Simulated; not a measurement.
**Geometry relaxation, with input and output: ScAl$_{2}$As$_{3}$ (part 1 of 3)**

The run: geometry relaxation of ScAl$_{2}$As$_{3}$ (Cmmm, 6 atoms in the cell). Method and program: DFT, PBEsol, plane waves, PAW, no spin polarisation.

The structure was built on a prototype by a generator; it need not be a known phase. Figures and captions count atoms from 1; the log counts them from 0 in places.

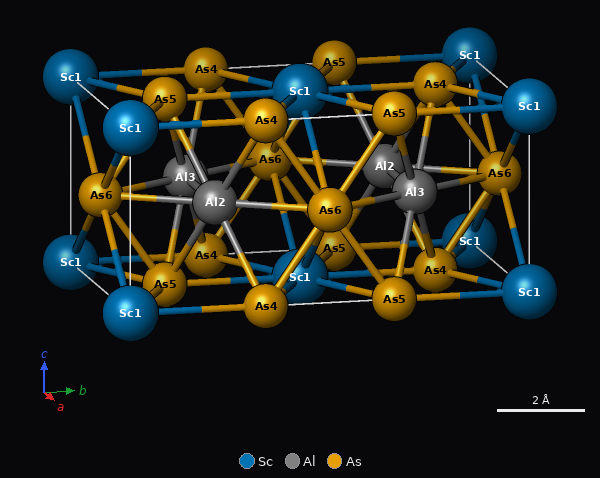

**Figure 1.** The starting structure (ball-and-stick view of the cell 2 times as large as that of the calculation, set on its symmetry axes, seen slightly off an axis; atoms are numbered from 1 in the order of the input). An atom can appear more than once, as a periodic image.

Results in brief:

```tsv
quantity	value
outcome	converged
space group (tolerance 0.01 Å)	Cmmm (65)
electrons treated	62
free energy	−17599.9119 eV
Fermi energy	10.908 eV
band gap	none (metallic)
pressure	0.00 GPa
final volume	113.04 Å³
largest force (length of the vector) at the end	under 0.001 eV/Å
final cell	a = 5.306 Å, b = 5.306 Å, c = 4.747 Å, α = 90.00°, β = 90.00°, γ = 122.24°
hardware	2 threads of Arm Neoverse V2, 24 GiB of memory available, shared host
wall time	37 s (CPU time 72 s)
peak memory	0.49 GiB
```

Input:
```yaml
crystal:
  lattice:
    - [2.83475411, -4.76070925, 0.0]
    - [2.83475411, 4.76070925, 0.0]
    - [0.0, 0.0, 4.39859974]
  atoms:
    - { symbol: Sc, position: [0.0, 0.0, 0.0] }
    - { symbol: Al, position: [0.5, 0.0, 0.5] }
    - { symbol: Al, position: [0.0, 0.5, 0.5] }
    - { symbol: As, position: [0.6610917, 0.3389083, 0.0] }
    - { symbol: As, position: [0.3389083, 0.6610917, 0.0] }
    - { symbol: As, position: [0.5, 0.5, 0.5] }
kpoints:
  mp_grid: { grid: [4, 4, 6] }
hamiltonian:
  xc: pbesol
scf:
  occupations: { method: fermi_dirac, width: 0.03 }
relax:
  f_tol: 0.01
  cell: {}
  max_steps: 120
output:
  write_density: true
  write_potential: true
  elf: true
  volumetric_format: npy
```

Run as:
```bash
dft run input.yaml --threads 2 --pin off --max-ram 2211MiB --backend cpu --events-out ev --progress --plain --runs-dir out
```

What the program printed:
```
Engine: dft, aarch64-unknown-linux-gnu
Pseudopotentials: kind: paw
Pseudopotential: Sc, paw, valence charge 11, recommended cutoff 420 eV (normal), Sc.paw
Pseudopotential: Al, paw, valence charge 3, recommended cutoff 420 eV (normal), Al.paw
Pseudopotential: As, paw, valence charge 15, recommended cutoff 420 eV (normal), As.paw
Functional definition: PBEsol
  exchange = pbesol_x
  correlation = pbesol_c
Crystal: 6 atoms, lattice volume = 118.722 Å³
Basis set: ecut = 420 eV, 2313 PW (Γ), exchange–correlation on 80×80×60 points (8 copies of the dense FFT grid, shifted against one another)
Bands: 38, of which v1, the nominal top of the filled ones, is band 31 counted from 1 (30 counted from 0)
Symmetry: 8 space group operations
Space group: Cmmm (ITA 65), of the structure as read, at distance tolerance 4.9e-5 Å
k-points: 28 of 96
Non-local potential: Sc, projectors of the file, l = 0: 3, l = 1: 2, l = 2: 3, l = 3: 1
Non-local potential: Al, projectors of the file, l = 0: 2, l = 1: 2, l = 2: 1
Non-local potential: As, projectors of the file, l = 0: 2, l = 1: 2, l = 2: 3, l = 3: 1
PAW form: soft (Blöchl's): semilocal exchange-correlation on the pseudo side does not see the compensation charge
PAW frozen core: Sc, regenerated for the run's functional, and the local potential with it (the file was generated under x = pbe(κ = 0.804, μ = 0.2195149727645171), c = pbe(β = 0.06672455060314922))
PAW frozen core: Al, regenerated for the run's functional, and the local potential with it (the file was generated under x = pbe(κ = 0.804, μ = 0.2195149727645171), c = pbe(β = 0.06672455060314922))
PAW frozen core: As, regenerated for the run's functional, and the local potential with it (the file was generated under x = pbe(κ = 0.804, μ = 0.2195149727645171), c = pbe(β = 0.06672455060314922))
PAW one-centre angular grid: Sc, 590 points (default); XC on 64 Gauss nodes
PAW one-centre angular grid: Al, 110 points (default); XC on 64 Gauss nodes
PAW one-centre angular grid: As, 590 points (default); XC on 64 Gauss nodes
Initial density: superposition of atomic densities (neutral atoms: chi_scale 0, normalization atom), corrected by the library's trained network
Initial wavefunctions: pseudopotential atomic-orbital guess
Functional: x = pbesol(κ = 0.804, μ = 0.12345679012345678), c = pbesol(β = 0.046)
SCF iter   1: F=—  HF=-17599.439120 eV  |F-HF|=—  |Δ(HF+E_count)|=         —  Δρ=3.78e-3  dr2=4.02e-2  ethr=1.77e-3  ⟨swp⟩=6.2  Hψ=4177  notcnv=0
preconditioner: auto → Kerker (q_TF=auto, 2.448 Å⁻¹)  [metal: Δε(μ)=0.017 eV  Ē_g=6.862 eV  σ=0.030 eV  W_gap=0.14  n_scr=26 (ndim 8)  ℏωp=16.7 eV  f_vac=0.000  D(μ)=2.73/eV (n_scr^D=20)]
SCF iter   2: F=—  HF=-17599.432650 eV  |F-HF|=—  |Δ(HF+E_count)|=   6.47e-3  Δρ=2.36e-3  dr2=1.70e-2  ethr=6.49e-5  ⟨swp⟩=2.0  Hψ=1430  notcnv=0  defer=21
SCF iter   3: F=—  HF=-17599.428856 eV  |F-HF|=—  |Δ(HF+E_count)|=   3.79e-3  Δρ=4.90e-4  dr2=5.98e-4  ethr=2.75e-5  ⟨swp⟩=2.0  Hψ=1462  notcnv=0  defer=21
SCF iter   4: F=—  HF=-17599.428681 eV  |F-HF|=—  |Δ(HF+E_count)|=   1.74e-4  Δρ=2.14e-4  dr2=1.31e-4  ethr=9.64e-7  ⟨swp⟩=2.0  Hψ=1727  notcnv=0  defer=21
SCF iter   5: F=—  HF=-17599.428622 eV  |F-HF|=—  |Δ(HF+E_count)|=   5.92e-5  Δρ=9.35e-5  dr2=1.62e-5  ethr=2.11e-7  ⟨swp⟩=2.0  Hψ=1701  notcnv=0  defer=21
SCF iter   6: F=—  HF=-17599.428596 eV  |F-HF|=—  |Δ(HF+E_count)|=   2.62e-5  Δρ=1.91e-5  dr2=7.77e-7  ethr=2.61e-8  ⟨swp⟩=2.0  Hψ=1211  notcnv=0  defer=21
SCF iter   7: F=-17599.428596 eV  HF=-17599.428596 eV  |F-HF|=9.84e-8  |Δ(HF+E_count)|=   1.24e-7  Δρ=6.12e-6  dr2=6.60e-8  ethr=1.61e-10  ⟨swp⟩=7.5  Hψ=6341  notcnv=0
SCF 1 converged in 7 iterations: F = -17599.428596 eV  dr2 = 6.60e-8
  greatest PAW one-centre occupation: 0.999 electrons in one spin orbital (limit 2), on the As atom at site 5 (counted from 0), in its partial waves of l = 2
relax step   1: F+E_penalty+E_count = -17599.42859582 eV  Δ(F+E_penalty+E_count) = +0.000e0 eV  max|allowed force component| = 6.592e-1 eV/Å  Δτ_max = 0.0000 Å  P = -2.256 GPa  Ω = 118.722 Å³  (7 SCF iters, dr2 threshold 1.00e-7 eV, accepted)
Crystal: 6 atoms, lattice volume = 114.091 Å³
Basis set: ecut = 420 eV, 2221 PW (Γ), exchange–correlation on 80×80×60 points (8 copies of the dense FFT grid, shifted against one another)
Initial density: handed on by an earlier stage of this run
Initial wavefunctions: those handed on with the density
iter 1 solved again at ethr=8.01e-5 eV; its pass at ethr=3.10e-3 eV (dr2=4.97e-2 eV) is discarded
SCF iter   1: F=—  HF=-17599.797042 eV  |F-HF|=—  |Δ(HF+E_count)|=         —  Δρ=5.83e-3  dr2=4.98e-2  ethr=8.01e-5  ⟨swp⟩=1.6  Hψ=5829  notcnv=0
preconditioner: auto → Kerker (q_TF=auto, 2.465 Å⁻¹)  [metal: Δε(μ)=0.019 eV  Ē_g=7.002 eV  σ=0.030 eV  W_gap=0.15  n_scr=26 (ndim 8)  ℏωp=17.0 eV  f_vac=0.000  D(μ)=4.74/eV (n_scr^D=44)]
SCF iter   2: F=—  HF=-17599.787855 eV  |F-HF|=—  |Δ(HF+E_count)|=   9.19e-3  Δρ=3.53e-3  dr2=2.02e-2  ethr=8.01e-5  ⟨swp⟩=2.0  Hψ=1243  notcnv=0
SCF iter   3: F=—  HF=-17599.782174 eV  |F-HF|=—  |Δ(HF+E_count)|=   5.68e-3  Δρ=6.27e-4  dr2=9.22e-4  ethr=3.27e-5  ⟨swp⟩=2.1  Hψ=1558  notcnv=0
SCF iter   4: F=—  HF=-17599.781880 eV  |F-HF|=—  |Δ(HF+E_count)|=   2.94e-4  Δρ=3.69e-4  dr2=3.92e-4  ethr=1.49e-6  ⟨swp⟩=2.0  Hψ=1877  notcnv=0
SCF iter   5: F=—  HF=-17599.781759 eV  |F-HF|=—  |Δ(HF+E_count)|=   1.21e-4  Δρ=1.50e-4  dr2=6.95e-5  ethr=6.32e-7  ⟨swp⟩=3.0  Hψ=1950  notcnv=0
SCF iter   6: F=—  HF=-17599.781741 eV  |F-HF|=—  |Δ(HF+E_count)|=   1.79e-5  Δρ=3.46e-5  dr2=3.32e-6  ethr=1.12e-7  ⟨swp⟩=2.0  Hψ=1250  notcnv=0
SCF iter   7: F=-17599.781740 eV  HF=-17599.781740 eV  |F-HF|=1.96e-7  |Δ(HF+E_count)|=   7.00e-7  Δρ=8.43e-6  dr2=1.12e-7  ethr=9.68e-10  ⟨swp⟩=8.9  Hψ=7742  notcnv=0
SCF 2 converged in 7 iterations: F = -17599.781740 eV  dr2 = 1.12e-7
  Residual-converged pass: ⟨swp⟩=1.0  Hψ=1176  notcnv=0  max |occ|·‖R‖ = 7.0e-9 eV (tolerance 1.0e-8 eV)  dr2=1.12e-7  dr2_onsite=2.02e-7  max |Δocc| = 9.3e-11
relax step   2: F+E_penalty+E_count = -17599.78173974 eV  Δ(F+E_penalty+E_count) = -3.531e-1 eV  max|allowed force component| = 9.211e-2 eV/Å  Δτ_max = 0.0945 Å  P = -0.543 GPa  Ω = 114.091 Å³  energy of the carried Pulay correction = +8.601e-4 eV  (7 SCF iters, dr2 threshold 6.00e-7 eV, accepted)
Crystal: 6 atoms, lattice volume = 110.287 Å³
Basis set: ecut = 420 eV, 2141 PW (Γ), exchange–correlation on 80×80×60 points (8 copies of the dense FFT grid, shifted against one another)
iter 1 solved again at ethr=1.01e-4 eV; its pass at ethr=3.10e-3 eV (dr2=6.29e-2 eV) is discarded
SCF iter   1: F=—  HF=-17599.911073 eV  |F-HF|=—  |Δ(HF+E_count)|=         —  Δρ=6.10e-3  dr2=6.32e-2  ethr=1.01e-4  ⟨swp⟩=1.7  Hψ=6356  notcnv=0
preconditioner: auto → Kerker (q_TF=auto, 2.479 Å⁻¹)  [metal: Δε(μ)=0.025 eV  Ē_g=7.173 eV  σ=0.030 eV  W_gap=0.20  n_scr=26 (ndim 8)  ℏωp=17.3 eV  f_vac=0.000  D(μ)=2.91/eV (n_scr^D=20)]
SCF iter   2: F=—  HF=-17599.899037 eV  |F-HF|=—  |Δ(HF+E_count)|=   1.20e-2  Δρ=3.87e-3  dr2=2.61e-2  ethr=1.01e-4  ⟨swp⟩=2.0  Hψ=1257  notcnv=0
SCF iter   3: F=—  HF=-17599.891508 eV  |F-HF|=—  |Δ(HF+E_count)|=   7.53e-3  Δρ=5.63e-4  dr2=4.19e-4  ethr=4.21e-5  ⟨swp⟩=2.0  Hψ=1562  notcnv=0
SCF iter   4: F=—  HF=-17599.891254 eV  |F-HF|=—  |Δ(HF+E_count)|=   2.54e-4  Δρ=3.59e-4  dr2=2.56e-4  ethr=6.76e-7  ⟨swp⟩=2.0  Hψ=1773  notcnv=0
SCF iter   5: F=—  HF=-17599.891296 eV  |F-HF|=—  |Δ(HF+E_count)|=   4.13e-5  Δρ=1.38e-4  dr2=5.03e-5  ethr=4.12e-7  ⟨swp⟩=2.9  Hψ=1901  notcnv=0
SCF iter   6: F=—  HF=-17599.891287 eV  |F-HF|=—  |Δ(HF+E_count)|=   9.06e-6  Δρ=3.85e-5  dr2=4.45e-6  ethr=8.11e-8  ⟨swp⟩=2.0  Hψ=1888  notcnv=0
SCF iter   7: F=—  HF=-17599.891285 eV  |F-HF|=—  |Δ(HF+E_count)|=   1.52e-6  Δρ=1.68e-5  dr2=6.72e-7  ethr=7.18e-9  ⟨swp⟩=2.0  Hψ=1906  notcnv=0
SCF iter   8: F=-17599.891285 eV  HF=-17599.891285 eV  |F-HF|=1.83e-8  |Δ(HF+E_count)|=   3.38e-7  Δρ=5.45e-6  dr2=4.62e-8  ethr=9.68e-10  ⟨swp⟩=9.2  Hψ=8096  notcnv=0
SCF 3 converged in 8 iterations: F = -17599.891285 eV  dr2 = 4.62e-8
relax step   3: F+E_penalty+E_count = -17599.89128488 eV  Δ(F+E_penalty+E_count) = -1.095e-1 eV  max|allowed force component| = 1.020e-1 eV/Å  Δτ_max = 0.0070 Å  P = +2.008 GPa  Ω = 110.287 Å³  energy of the carried Pulay correction = +1.593e-3 eV  (8 SCF iters, dr2 threshold 6.00e-7 eV, accepted)
Crystal: 6 atoms, lattice volume = 114.374 Å³
Basis set: ecut = 420 eV, 2217 PW (Γ), exchange–correlation on 80×80×60 points (8 copies of the dense FFT grid, shifted against one another)
iter 1 solved again at ethr=2.81e-5 eV; its pass at ethr=3.10e-3 eV (dr2=1.74e-2 eV) is discarded
SCF iter   1: F=—  HF=-17599.907573 eV  |F-HF|=—  |Δ(HF+E_count)|=         —  Δρ=2.45e-3  dr2=1.75e-2  ethr=2.81e-5  ⟨swp⟩=2.0  Hψ=6281  notcnv=0
preconditioner: auto → Kerker (q_TF=auto, 2.464 Å⁻¹)  [metal: Δε(μ)=0.061 eV  Ē_g=7.052 eV  σ=0.030 eV  W_gap=0.46  n_scr=26 (ndim 8)  ℏωp=17.0 eV  f_vac=0.000  D(μ)=2.72/eV (n_scr^D=20)]
SCF iter   2: F=—  HF=-17599.905378 eV  |F-HF|=—  |Δ(HF+E_count)|=   2.19e-3  Δρ=1.46e-3  dr2=6.57e-3  ethr=2.81e-5  ⟨swp⟩=2.0  Hψ=1250  notcnv=0
preconditioner: auto → Resta (q_TF=auto, 2.464 Å⁻¹)  ε∞=6.8  [insulator: Δε(μ)=0.071 eV  Ē_g=7.037 eV  σ=0.030 eV  W_gap=0.52  n_scr=26 (ndim 8)  ℏωp=17.0 eV  f_vac=0.000  D(μ)=2.68/eV (n_scr^D=20)  ε∞_Penn≈6.8]
SCF iter   3: F=—  HF=-17599.904244 eV  |F-HF|=—  |Δ(HF+E_count)|=   1.13e-3  Δρ=2.13e-4  dr2=4.06e-5  ethr=1.06e-5  ⟨swp⟩=2.0  Hψ=1478  notcnv=0
SCF iter   4: F=—  HF=-17599.904410 eV  |F-HF|=—  |Δ(HF+E_count)|=   1.66e-4  Δρ=5.98e-5  dr2=4.83e-6  ethr=6.55e-8  ⟨swp⟩=2.0  Hψ=1912  notcnv=0
SCF iter   5: F=—  HF=-17599.904407 eV  |F-HF|=—  |Δ(HF+E_count)|=   2.75e-6  Δρ=2.85e-5  dr2=1.94e-6  ethr=7.79e-9  ⟨swp⟩=2.0  Hψ=1915  notcnv=0
SCF iter   6: F=-17599.904407 eV  HF=-17599.904407 eV  |F-HF|=1.12e-8  |Δ(HF+E_count)|=   5.36e-7  Δρ=6.68e-6  dr2=5.95e-8  ethr=9.68e-10  ⟨swp⟩=7.1  Hψ=8320  notcnv=0
SCF 4 converged in 6 iterations: F = -17599.904407 eV  dr2 = 5.95e-8
relax step   4: F+E_penalty+E_count = -17599.90440677 eV  Δ(F+E_penalty+E_count) = -1.312e-2 eV  max|allowed force component| = 4.689e-2 eV/Å  Δτ_max = 0.0136 Å  P = -0.975 GPa  Ω = 114.374 Å³  energy of the carried Pulay correction = +8.066e-4 eV  (6 SCF iters, dr2 threshold 6.00e-7 eV, accepted)
Crystal: 6 atoms, lattice volume = 113.084 Å³
Basis set: ecut = 420 eV, 2181 PW (Γ), exchange–correlation on 80×80×60 points (8 copies of the dense FFT grid, shifted against one another)
iter 1 solved again at ethr=3.09e-6 eV; its pass at ethr=3.10e-3 eV (dr2=1.92e-3 eV) is discarded
SCF iter   1: F=—  HF=-17599.910359 eV  |F-HF|=—  |Δ(HF+E_count)|=         —  Δρ=8.95e-4  dr2=1.87e-3  ethr=3.09e-6  ⟨swp⟩=2.0  Hψ=5239  notcnv=0
preconditioner: auto → Resta (q_TF=auto, 2.468 Å⁻¹)  ε∞=6.9  [insulator: Δε(μ)=0.093 eV  Ē_g=7.064 eV  σ=0.030 eV  W_gap=0.62  n_scr=26 (ndim 8)  ℏωp=17.1 eV  f_vac=0.000  D(μ)=1.95/eV (n_scr^D=8)  ε∞_Penn≈6.9]
SCF iter   2: F=—  HF=-17599.910079 eV  |F-HF|=—  |Δ(HF+E_count)|=   2.80e-4  Δρ=5.13e-4  dr2=6.10e-4  ethr=3.02e-6  ⟨swp⟩=1.5  Hψ=1081  notcnv=0
SCF iter   3: F=—  HF=-17599.909960 eV  |F-HF|=—  |Δ(HF+E_count)|=   1.20e-4  Δρ=6.91e-5  dr2=8.76e-6  ethr=9.84e-7  ⟨swp⟩=2.0  Hψ=1309  notcnv=0
SCF iter   4: F=—  HF=-17599.910096 eV  |F-HF|=—  |Δ(HF+E_count)|=   1.36e-4  Δρ=1.83e-5  dr2=4.54e-7  ethr=9.68e-10  ⟨swp⟩=7.9  Hψ=8957  notcnv=0
iter 5 did not close the SCF: its close was put off for the readings that it lacked (scf_convergence_deferred on its scf_iter line)
SCF iter   5: F=-17599.910096 eV  HF=-17599.910096 eV  |F-HF|=1.53e-7  |Δ(HF+E_count)|=   1.39e-7  Δρ=8.13e-6  dr2=1.49e-7  ethr=7.33e-10  ⟨swp⟩=2.0  Hψ=1846  notcnv=0
SCF iter   6: F=-17599.910096 eV  HF=-17599.910096 eV  |F-HF|=4.38e-9  |Δ(HF+E_count)|=   4.40e-8  Δρ=2.79e-6  dr2=1.10e-8  ethr=2.40e-10  ⟨swp⟩=6.7  Hψ=7570  notcnv=0
SCF 5 converged in 6 iterations: F = -17599.910096 eV  dr2 = 1.10e-8
relax step   5: F+E_penalty+E_count = -17599.91009589 eV  Δ(F+E_penalty+E_count) = -5.689e-3 eV  max|allowed force component| = 3.299e-2 eV/Å  Δτ_max = 0.0090 Å  P = -0.074 GPa  Ω = 113.084 Å³  energy of the carried Pulay correction = +1.052e-3 eV  (6 SCF iters, dr2 threshold 6.00e-7 eV, accepted)
Crystal: 6 atoms, lattice volume = 113.027 Å³
Basis set: ecut = 420 eV, 2177 PW (Γ), exchange–correlation on 80×80×60 points (8 copies of the dense FFT grid, shifted against one another)
iter 1 solved again at ethr=1.73e-6 eV; its pass at ethr=3.10e-3 eV (dr2=1.07e-3 eV) is discarded
SCF iter   1: F=—  HF=-17599.911401 eV  |F-HF|=—  |Δ(HF+E_count)|=         —  Δρ=9.88e-4  dr2=1.13e-3  ethr=1.73e-6  ⟨swp⟩=2.8  Hψ=5383  notcnv=0
preconditioner: auto → Resta (q_TF=auto, 2.468 Å⁻¹)  ε∞=6.8  [insulator: Δε(μ)=0.068 eV  Ē_g=7.077 eV  σ=0.030 eV  W_gap=0.51  n_scr=26 (ndim 8)  ℏωp=17.1 eV  f_vac=0.000  D(μ)=2.06/eV (n_scr^D=8)  ε∞_Penn≈6.8]
SCF iter   2: F=—  HF=-17599.911198 eV  |F-HF|=—  |Δ(HF+E_count)|=   2.03e-4  Δρ=5.83e-4  dr2=4.16e-4  ethr=1.73e-6  ⟨swp⟩=1.0  Hψ=1064  notcnv=0
SCF iter   3: F=—  HF=-17599.911090 eV  |F-HF|=—  |Δ(HF+E_count)|=   1.08e-4  Δρ=6.11e-5  dr2=4.44e-6  ethr=6.70e-7  ⟨swp⟩=2.0  Hψ=1354  notcnv=0
SCF iter   4: F=—  HF=-17599.911221 eV  |F-HF|=—  |Δ(HF+E_count)|=   1.31e-4  Δρ=1.51e-5  dr2=2.35e-7  ethr=7.16e-9  ⟨swp⟩=2.0  Hψ=1938  notcnv=0
iter 5 did not close the SCF: its close was put off for the readings that it lacked (scf_convergence_deferred on its scf_iter line)
SCF iter   5: F=-17599.911221 eV  HF=-17599.911221 eV  |F-HF|=2.66e-8  |Δ(HF+E_count)|=   1.38e-7  Δρ=6.58e-6  dr2=4.68e-8  ethr=3.79e-10  ⟨swp⟩=2.0  Hψ=1910  notcnv=0
SCF iter   6: F=-17599.911221 eV  HF=-17599.911221 eV  |F-HF|=8.73e-11  |Δ(HF+E_count)|=   4.53e-9  Δρ=1.77e-6  dr2=2.70e-9  ethr=7.55e-11  ⟨swp⟩=6.5  Hψ=7548  notcnv=0
SCF 6 converged in 6 iterations: F = -17599.911221 eV  dr2 = 2.70e-9
relax step   6: F+E_penalty+E_count = -17599.91122071 eV  Δ(F+E_penalty+E_count) = -1.125e-3 eV  max|allowed force component| = 3.450e-3 eV/Å  Δτ_max = 0.0176 Å  P = -0.011 GPa  Ω = 113.027 Å³  energy of the carried Pulay correction = +1.063e-3 eV  (6 SCF iters, dr2 threshold 7.47e-8 eV, accepted)
Crystal: 6 atoms, lattice volume = 113.039 Å³
iter 1 solved again at ethr=9.65e-8 eV; its pass at ethr=3.10e-3 eV (dr2=5.98e-5 eV) is discarded
```
